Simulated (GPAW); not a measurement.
# A Ag chain with a Pd atom on top of one atom: transmission at several levels, part 2 of 2

Aim: T(E), conductance and thermopower of a Ag chain with a Pd atom on top of one atom, and what cheaper settings cost in accuracy.

GPAW 26.7.0; GPAW LCAO, PAW setups; Landauer transmission from Green's functions with principal layers (ASE), zero bias.

So far, transmission at the Fermi level (one spin): step 2 (double-zeta polarised basis, PBE, GPAW) 0.953; step 3 (basis szp(dzp), PBE, GPAW) 0.963; step 4 (basis sz(dzp), PBE, GPAW) 0.957; step 5 (revPBE) 0.953.

### Step 7. Comparison (continued)

The transmission, zone mean, sum over the listed spins by energy, zero at the Fermi level:

| energy (eV) | dzp | szp | sz | dzp-revPBE |
| --- | --- | --- | --- | --- |
| -2.0000 | 0.793 | 0.851 | 0.991 | 0.584 |
| -1.7500 | 6.9e-6 | 0.00778 | 0.318 | 0 |
| -1.5000 | 6.7e-8 | 2.1e-7 | 0.889 | 6.5e-8 |
| -1.2500 | 6.7e-8 | 1.5e-7 | 1.7e-11 | 6.7e-8 |
| -1.0000 | 0.934 | 0.879 | 0.954 | 0.918 |
| -0.9500 | 0.978 | 0.974 | 0.993 | 0.973 |
| -0.9000 | 0.995 | 0.990 | 0.971 | 0.995 |
| -0.7500 | 0.745 | 0.434 | 0.441 | 0.730 |
| -0.5000 | 0.275 | 0.960 | 0.768 | 0.341 |
| -0.4500 | 0.926 | 0.611 | 0.824 | 0.980 |
| -0.2500 | 0.995 | 0.995 | 0.992 | 0.996 |
| -0.2000 | 0.989 | 0.993 | 0.992 | 0.989 |
| 0.0000 | 0.953 | 0.963 | 0.957 | 0.953 |
| 0.2500 | 0.940 | 0.949 | 0.941 | 0.940 |
| 0.5000 | 0.931 | 0.939 | 0.930 | 0.931 |
| 0.7500 | 0.923 | 0.933 | 0.923 | 0.924 |
| 1.0000 | 0.907 | 0.925 | 0.914 | 0.910 |
| 1.2500 | 0.840 | 0.897 | 0.883 | 0.850 |
| 1.5000 | 0.172 | 0.712 | 0.711 | 0.274 |
| 1.7500 | 0.884 | 0.558 | 0.360 | 0.863 |
| 2.0000 | 0.979 | 0.967 | 0.952 | 0.978 |

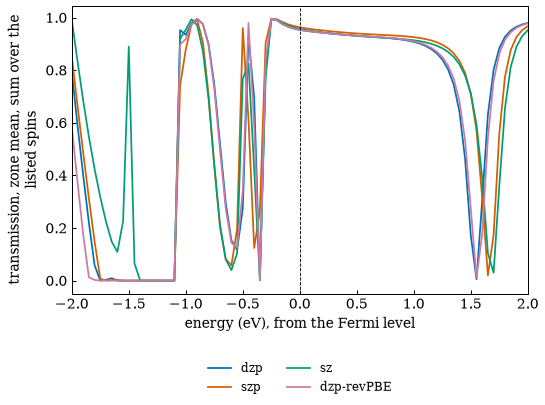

Transmission, zone mean, sum over the listed spins against energy.

### Step 8. Smearing 0.3

Smearing helps the SCF of a metal converge, but it blurs occupations at band edges near the Fermi level.

This step: GPAW LCAO, PAW setups; Landauer transmission from Green's functions with principal layers (ASE), zero bias (GPAW 26.7.0).

File run.py:

```python
import json
import numpy as np
from ase import Atoms
from ase.transport.calculators import TransportCalculator
from gpaw import GPAW, FermiDirac
from gpaw.lcao.tools import get_lcao_hamiltonian
from scipy.linalg import eigh

# The junction with lead layers at both ends, along the third cell vector
device = Atoms(
    ['Ag', 'Ag', 'Ag', 'Ag', 'Ag', 'Ag', 'Ag', 'Pd', 'Ag', 'Ag', 'Ag', 'Ag', 'Ag', 'Ag'],
    positions=[
        [4.50000, 4.50000, 1.33000],
        [4.50000, 4.50000, 3.99000],
        [4.50000, 4.50000, 6.65000],
        [4.50000, 4.50000, 9.31000],
        [4.50000, 4.50000, 11.97000],
        [4.50000, 4.50000, 14.63000],
        [4.50000, 4.50000, 17.29000],
        [6.95570, 4.50000, 17.29000],
        [4.50000, 4.50000, 19.95000],
        [4.50000, 4.50000, 22.61000],
        [4.50000, 4.50000, 25.27000],
        [4.50000, 4.50000, 27.93000],
        [4.50000, 4.50000, 30.59000],
        [4.50000, 4.50000, 33.25000]],
    cell=[[9.0, 0.0, 0.0], [0.0, 9.0, 0.0], [0.0, 0.0, 34.58]],
    pbc=True)

# One principal layer of the lead: the first 4 atoms of the device
lead = Atoms(
    ['Ag', 'Ag', 'Ag', 'Ag'],
    positions=[
        [4.50000, 4.50000, 1.33000],
        [4.50000, 4.50000, 3.99000],
        [4.50000, 4.50000, 6.65000],
        [4.50000, 4.50000, 9.31000]],
    cell=[[9.0, 0.0, 0.0], [0.0, 9.0, 0.0], [0.0, 0.0, 10.64]],
    pbc=True)

settings = dict(mode='lcao', basis='dzp', xc='PBE', h=0.2,
                occupations=FermiDirac(0.3), maxiter=250,
                mixer=dict(beta=0.1, nmaxold=8, weight=100.0),
                convergence=dict(density=0.0001))
energies = np.arange(-2, 2 + 1e-9, 0.05)
eta = 0.0001
n1, n2 = 1, 1
# k and -k transmit alike, so half of the mesh across the current serves
mesh = [(i, j) for i in range(n1) for j in range(n2) if (i, j) <= (-i % n1, -j % n2)]
weights = np.array([1 if (i, j) == (-i % n1, -j % n2) else 2 for i, j in mesh]) / (n1 * n2)

# [... helper functions left out ...]
fermi_lead = ground_state(lead, (1, 1, 11), 'lead.txt')
fermi_device = ground_state(device, (1, 1, 3), 'device.txt')
# [... loop over the mesh left out, but for ...]
        # Shift the lead onto the potential of the device's first layer
        shift = ((H[:, 0, 0] - H0[:, 0, 0]) / S0[0, 0]).real.mean()
# [...]
kT = 8.617333e-5 * 300
bias = [0.1, 0.2, 0.5, 1.0, 1.5, 2.0]
# [... integrals and printing left out ...]
```

Command:

```bash
OMP_NUM_THREADS=1 OPENBLAS_NUM_THREADS=1 python run.py
```

The log of the run:

```text
basis functions: device 378, principal layer 108
Fermi level: lead -3.6841 eV, device -3.5332 eV; lead shifted by -0.0065 eV
largest coupling past the next layer 3.55e-05 eV, largest misfit of the first layer 0.018 eV
  E-E_F (eV)   T (one spin)  [channel counts left out]
    -2.000    2.6959e-01
    -1.950    1.5017e-01
    -1.900    3.7649e-02
    -1.850    4.8349e-02
    -1.800    7.9707e-02
    -1.750    1.0973e-01
    -1.700    5.0642e-07
    -1.650    6.1574e-08
    -1.600    5.9145e-08
    -1.550    5.9028e-08
    -1.500    5.9625e-08
    -1.450    6.0663e-08
    -1.400    6.2080e-08
    -1.350    6.3760e-08
    -1.300    6.4741e-08
    -1.250    5.7046e-08
[...]
1.650    9.5066e-01
     1.700    9.6291e-01
     1.750    9.7091e-01
     1.800    9.7634e-01
     1.850    9.8011e-01
     1.900    9.8278e-01
     1.950    9.8469e-01
     2.000    9.8606e-01
conductance at 300 K: 0.92695 G0 a cell; thermopower -0.1877 uV/K
current from the zero-bias T(E) at 0.1 V: 7.1817 uA
current from the zero-bias T(E) at 0.2 V: 14.361 uA
current from the zero-bias T(E) at 0.5 V: 35.87 uA
current from the zero-bias T(E) at 1.0 V: 71.554 uA
current from the zero-bias T(E) at 1.5 V: 107.2 uA
current from the zero-bias T(E) at 2.0 V: 129.89 uA
```

Run time: 80 s. Hardware: 1 thread of Arm Neoverse V2, shared host; peak memory 1.3 GiB.

The run finished with changed settings (width = 0.3); it serves as a test.

Side by side:

| quantity | this run | sound run | difference |
| --- | --- | --- | --- |
| conductance (G₀) | 0.92695 | 0.95377 | -0.0268 |
| largest coupling past the next principal layer (eV) | 3.553e-5 | 3.555e-5 | -2.3e-8 |
| largest misfit of the first principal layer (eV) | 0.017632 | 0.050635 | -0.0330 |
| shift that aligns the lead (eV) | -0.0064960 | -0.0023235 | -0.00417 |
| transmission at the Fermi level (one spin) | 0.92708 | 0.95311 | -0.0260 |

One result that differs is the largest misfit of the first principal layer, 0.0176 eV against 0.0506 eV.

### Step 9. Summary of results

- conductance: 0.954 G₀
- transmission at the Fermi level, mean of the spins: 0.953
- thermopower: about 0 (under 1.5 μV/K)

In words: In the dzp basis the junction conducts 0.954 G₀ at 300 K, with T = 0.953 a spin at the Fermi level; the sz basis reaches that conductance within 10 %. At the Fermi level one eigenchannel carries the current (0.95). Measured against the first run (dzp), the nearest curve is that of dzp-revPBE (r.m.s. 0.056) and the farthest that of sz (0.23). Over the compared runs wall time goes from 50 s (sz) to 86 s (dzp), on a shared host. The geometry was built from estimated bond lengths and not relaxed, so the numbers describe this model structure. The run had no spin polarisation, so a magnetic state, which chains and small molecules with open shells often have, wasn't tested. An evenly spaced straight chain is an idealisation: free chains tend to dimerise, zigzag or, where a band edge lies near the Fermi level, turn magnetic. The currents use the zero-bias T(E) throughout, which holds only while the bias is small against the distance to the nearest feature. The energy step is wider than the thermal energy, so the conductance and thermopower rest on interpolation of T(E).

[Logs are printed without paths, hosts, clocks, repeated set-up lines and the standing remarks that a program may print on its own settings, such as how far it seeks lower states.]

[Hosts, paths, dates, database ids (printed as entryN), source tags and the programs' standing remarks are cut or masked in the printed files.]
